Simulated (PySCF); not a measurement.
# NMR shielding calculation of PF5

The run: NMR shielding calculation of PF5 (Phosphorus pentafluoride), SMILES F[P@TB1](F)(F)(F)F. Method and program: GIAO PBE0/pcSseg-1 NMR shielding, non-relativistic, gas phase (PySCF 2.14.0).

The geometry comes from this level: GFN2-xTB. Figures and captions count atoms from 1; the log counts them from 0 in places.

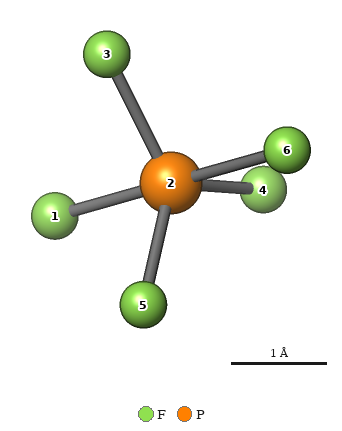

**Figure 1.** The input geometry (ball-and-stick view, seen at a tilt; atoms are numbered from 1 in the order of the input). Bond lengths as drawn: F–P 1.56 to 1.59 Å.

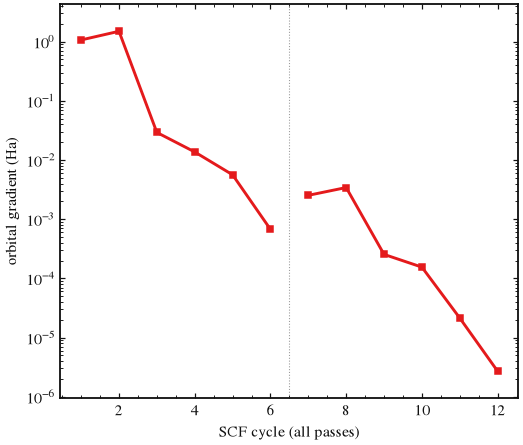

**Figure 2.** Convergence of the self-consistent field: orbital gradient against the SCF cycle. The dotted line marks the change from a coarse to the final integration grid. The first 6 cycles use a coarse grid, the final grid takes over at cycle 7, and the field converges after 12 cycles in all.

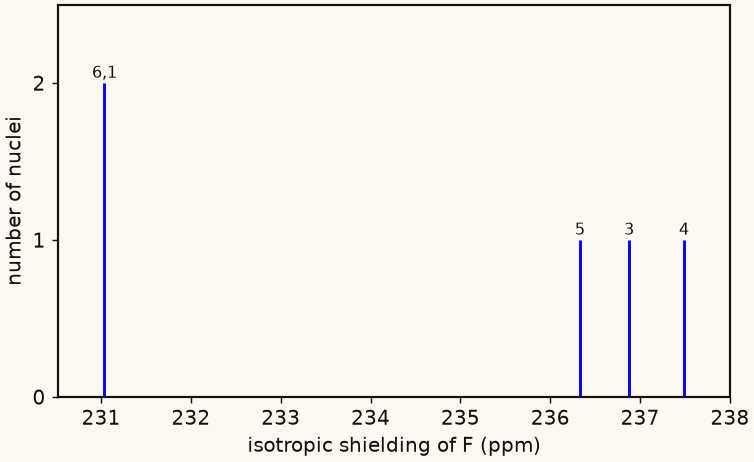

**Figure 3.** Isotropic shieldings of the fluorine nuclei in this fixed geometry, labelled by atom number; shielding grows to the right, so chemical shift grows to the left. The least shielded is F6 (231.0 ppm), the most shielded F4 (237.5 ppm).

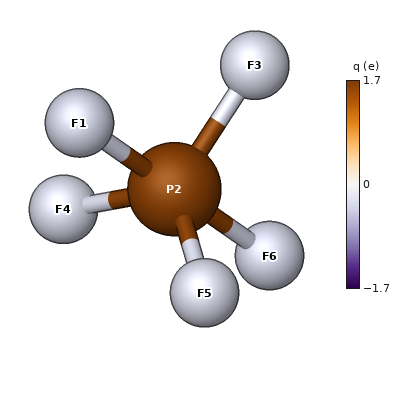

**Figure 4.** Mulliken charges, as the colour of each atom (ball-and-stick view, seen at a tilt; atoms are numbered from 1 in the order of the input). By element: F −0.35 to −0.30 and P +1.61 e.

The input that produced these results follows, with the program's output.

Input file
```
{"job": {"kind": "nmr", "xc": "PBE0", "basis": "pcSseg-1"}, "charge": 0, "multiplicity": 1}
F      1.579153     0.132780    -0.125233
P      0.000478     0.000326    -0.004123
F     -0.149312     1.525516    -0.291951
F      0.153520    -0.498008     1.465024
F     -0.002327    -1.025578    -1.178820
F     -1.578390    -0.133047     0.113528
```

The first line tells a small driver script what to run in PySCF; the rest is the geometry in Å.

Launched with:
```bash
OMP_NUM_THREADS=1 python <driver script> task.json out
```

Output
```
coarse grid: 7056 points
cycle   1  E = -839.8019765189  dE =  1.199e+00  |g| = 1.069e+00  |ddm| = 2.489e+00
cycle   2  E = -839.6576657350  dE =  1.443e-01  |g| = 1.497e+00  |ddm| = 1.584e+00
cycle   3  E = -839.9824177112  dE = -3.248e-01  |g| = 2.922e-02  |ddm| = 9.009e-01
cycle   4  E = -839.9825073096  dE = -8.960e-05  |g| = 1.368e-02  |ddm| = 2.475e-02
cycle   5  E = -839.9825282830  dE = -2.097e-05  |g| = 5.626e-03  |ddm| = 9.269e-03
cycle   6  E = -839.9825326362  dE = -4.353e-06  |g| = 6.732e-04  |ddm| = 2.772e-03
final grid: 69952 points
cycle   7  E = -840.0448555769  dE = -1.917e-05  |g| = 2.531e-03  |ddm| = 9.277e-03
cycle   8  E = -840.0448548246  dE =  7.524e-07  |g| = 3.427e-03  |ddm| = 3.072e-03
cycle   9  E = -840.0448564846  dE = -1.660e-06  |g| = 2.541e-04  |ddm| = 1.804e-03
cycle  10  E = -840.0448564908  dE = -6.238e-09  |g| = 1.548e-04  |ddm| = 2.164e-04
cycle  11  E = -840.0448564941  dE = -3.302e-09  |g| = 2.137e-05  |ddm| = 7.582e-05
cycle  12  E = -840.0448564942  dE = -6.753e-11  |g| = 2.698e-06  |ddm| = 1.422e-05
converged SCF energy = -840.0448564942

GIAO shielding tensors (ppm)
atom      isotropic    diamagn.    paramagn.     s11        s22        s33       span
  0 F      231.039     471.667    -240.628    170.210    170.957    351.951    181.740
  1 P      373.223     955.477    -582.253    288.576    415.005    416.089    127.513
  2 F      236.877     469.436    -232.559    162.327    197.563    350.742    188.415
  3 F      237.488     469.429    -231.941    163.210    198.103    351.152    187.942
  4 F      236.330     469.449    -233.119    161.524    197.158    350.307    188.783
  5 F      231.037     471.672    -240.635    170.187    170.971    351.954    181.767
```

Summary

```json
{"quantity": "outcome", "value": "converged"}
{"quantity": "total energy", "value": "−840.044856 hartree"}
{"quantity": "HOMO", "value": "−12.21 eV"}
{"quantity": "LUMO", "value": "0.15 eV"}
{"quantity": "dipole moment", "value": "0.00 D"}
{"quantity": "isotropic shielding, F", "value": "231.0 to 237.5 ppm"}
{"quantity": "isotropic shielding, P", "value": "373.2 ppm"}
{"quantity": "hardware", "value": "1 CPU thread, shared host"}
{"quantity": "wall time", "value": "5.8 s"}
{"quantity": "peak memory", "value": "0.51 GiB"}
```
